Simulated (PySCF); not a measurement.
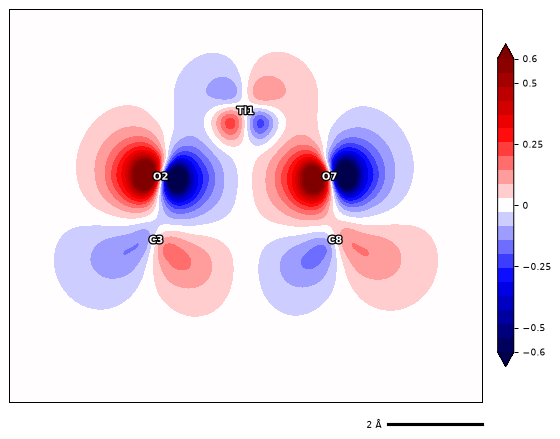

*C2H6O2Tl (charge −1). The HOMO−1 on the plane of atoms O2, Tl1 and O7 (values in Å⁻³ᐟ²; the overall sign is arbitrary).*

Core potentials replace the inner electrons of Tl; the highest occupied orbital lies above zero, a sign that basis and functional describe the outermost electron poorly.

Level of theory: RKS PBE, Tl def2-SVP with ECP60, O def2-SVP, C def2-SVP, H def2-SVP; non-relativistic Hamiltonian with scalar-relativistic core potentials where named; density fitting (PySCF 2.14.0).

Input file:

```
mol = gto.M(atom='''
Tl     0.00000     0.00011    -0.47904
O      1.80282     0.14811     0.93278
C      1.91588     0.08731     2.29126
H      2.90349    -0.35923     2.63825
H      1.87926     1.09427     2.81852
H      1.13269    -0.52611     2.82895
O     -1.80282    -0.14855     0.93271
C     -1.91588    -0.08840     2.29122
H     -2.90349     0.35797     2.63842
H     -1.87926    -1.09562     2.81800
H     -1.13269     0.52476     2.82920''',
    basis={'Tl': 'def2-SVP', 'O': 'def2-SVP', 'C': 'def2-SVP', 'H': 'def2-SVP'},
    ecp={'Tl': 'def2-SVP'},
    charge=-1, spin=0)
mf = dft.RKS(mol, xc='PBE')
mf.grids.atom_grid = (75, 302)  # f atoms: at least (60, 302), unpruned
mf = mf.density_fit()  # Tl def2-universal-JKFIT, O def2-universal-JKFIT, C def2-universal-JKFIT, H def2-universal-JKFIT
mf.conv_tol = 1e-09; mf.max_cycle = 55
mf.kernel(dm0)
```

Command:

```sh
OMP_NUM_THREADS=2 python run.py
```

> Where does this orbital lie, and at what energy?

It lies mainly on O2 (about 35 %) and O7 (about 35 %). Its energy is 0.06 eV.

The PySCF run behind this (11 atoms in its input) took 19 s of wall time on 2 threads of AMD EPYC 9B14 (Zen 4). The host was shared, so the time is rough.
